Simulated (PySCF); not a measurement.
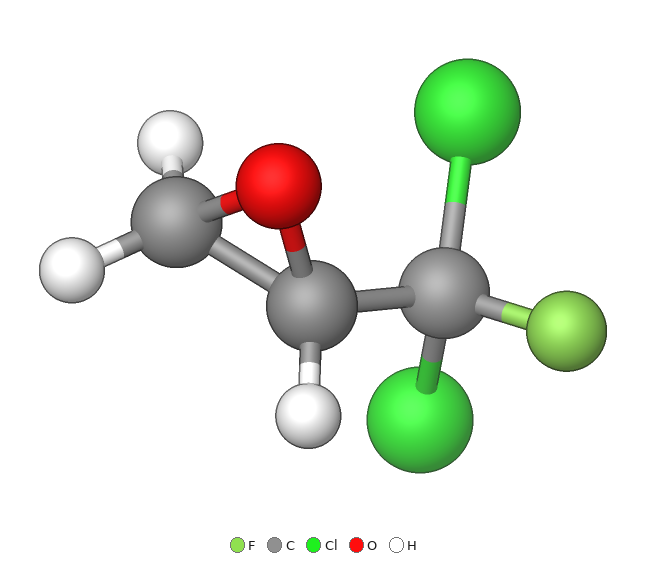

A ball-and-stick model of a molecule.

Computed geometry: PBE0-D3(BJ)/def2-SVP optimisation. No frequency run is at hand to confirm it as a minimum.

Identify the structure.

Formula C3H3Cl2FO. SMILES: `FC(Cl)(Cl)[C@@H]1CO1`. Independent rings (smallest set): 1 of 3 members. Among its groups: ether, C–F bond, C–Cl bond. The point group is C1. Coordination, clear cases only: 1 C tetrahedral.

More results for the same structure follow; atom numbers are the same in all pictures, views and colours differ.

## Dipole moment

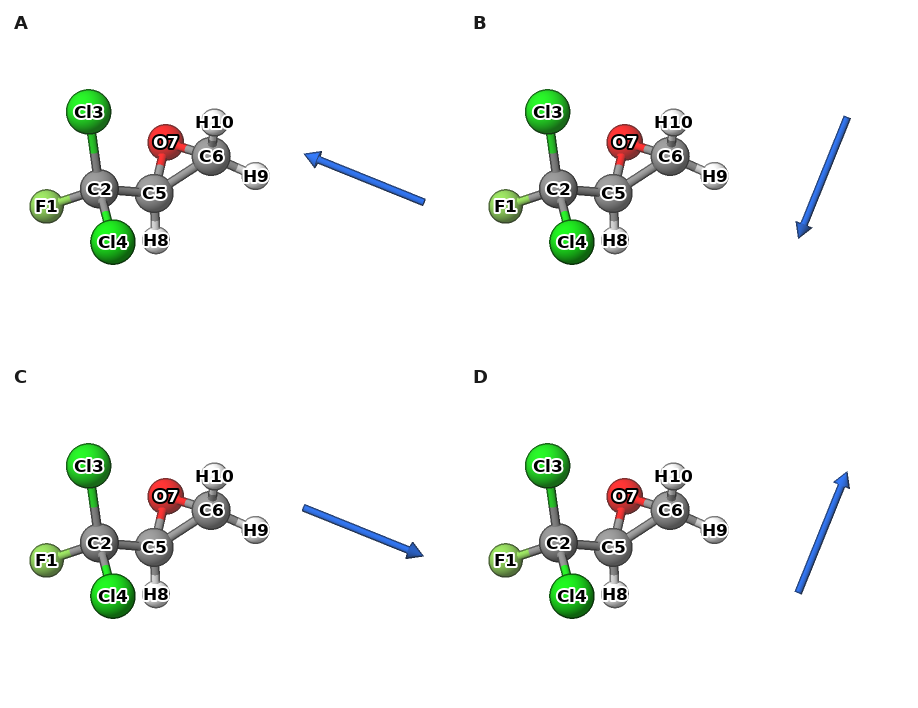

The same molecule four times, each with an arrow. No frequency run is at hand to confirm it as a minimum. Properties computed with PBE0/pcSseg-0, gas phase (PySCF 2.14.0).

**Which arrow points along the dipole moment, from the negative to the positive end?**

C. The dipole moment is 2.82 D; it points from the side of F1 to the side of H9 (the outermost atoms at the two ends).

## NMR shielding

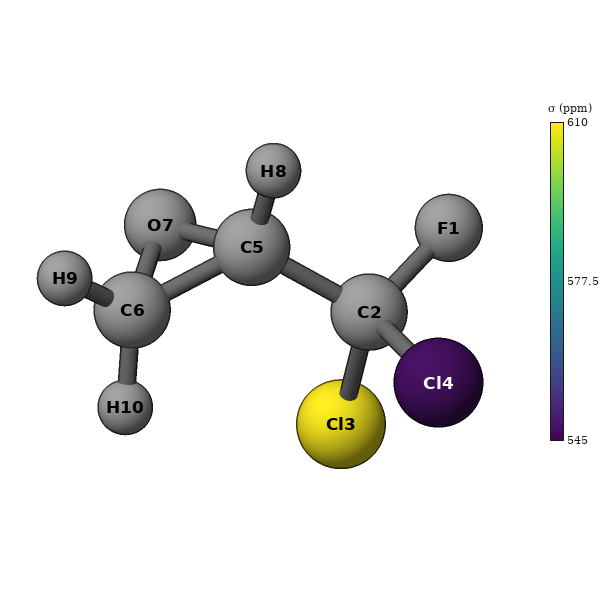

Atoms are coloured by their isotropic NMR shieldings (Cl only, the others grey). No frequency run is at hand to confirm it as a minimum. Method: GIAO PBE0/6-311+G(2d,p) NMR shielding, non-relativistic, gas phase (PySCF 2.14.0).

Give the isotropic NMR shieldings of the Cl atoms atom by atom.

```json
{"atom": "Cl3", "σ (ppm)": "609.1"}
{"atom": "Cl4", "σ (ppm)": "547.9"}
```

## Charges

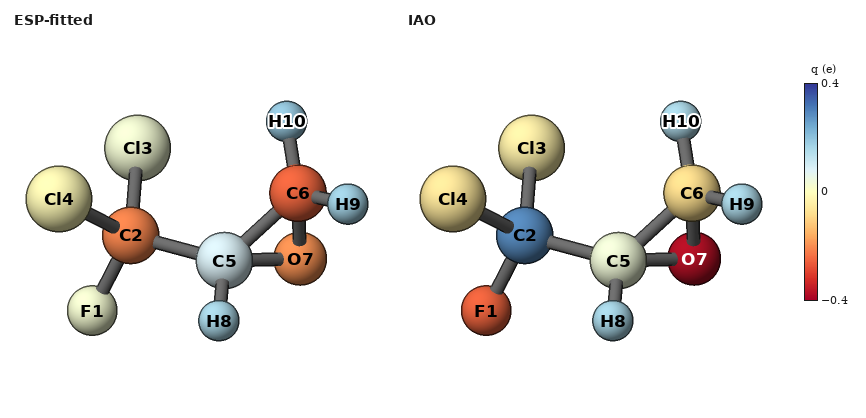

Atomic charges of one calculation by 2 schemes, on one colour scale. No frequency run is at hand to confirm it as a minimum. Computed with PBE0/6-31G* (PySCF 2.14.0).

**Which scheme gives the most polar picture (largest mean size of the charges)?**

The IAO charges are the largest in size here.

**On which atom do the schemes disagree most?**

On C2 (from −0.21 to 0.28 e).

List the charges (e), one line for each set of equivalent atoms.

| atom | ESP-fitted | IAO |
| --- | --- | --- |
| F1 | 0.03 | −0.25 |
| C2 | −0.21 | 0.28 |
| Cl3 | 0.03 | −0.04 |
| Cl4 | −0.01 | −0.06 |
| C5 | 0.09 | 0.04 |
| C6 | −0.24 | −0.08 |
| O7 | −0.19 | −0.37 |
| H8 | 0.16 | 0.16 |
| H9 | 0.17 | 0.15 |
| H10 | 0.19 | 0.16 |

Wall-clock times with 10 atoms in the input: PBE0/pcSseg-0 NMR shielding, 9.8 s; PBE0/6-31G* NMR shielding, 16 s; PBE0/6-311+G(2d,p) NMR shielding, 41 s; PBE0-D3(BJ)/def2-SVP geometry optimisation, 53 s. They ran on one thread of Arm Neoverse N1. Each time covers all that its run computed. The hosts were shared with other jobs, which can slow a run.
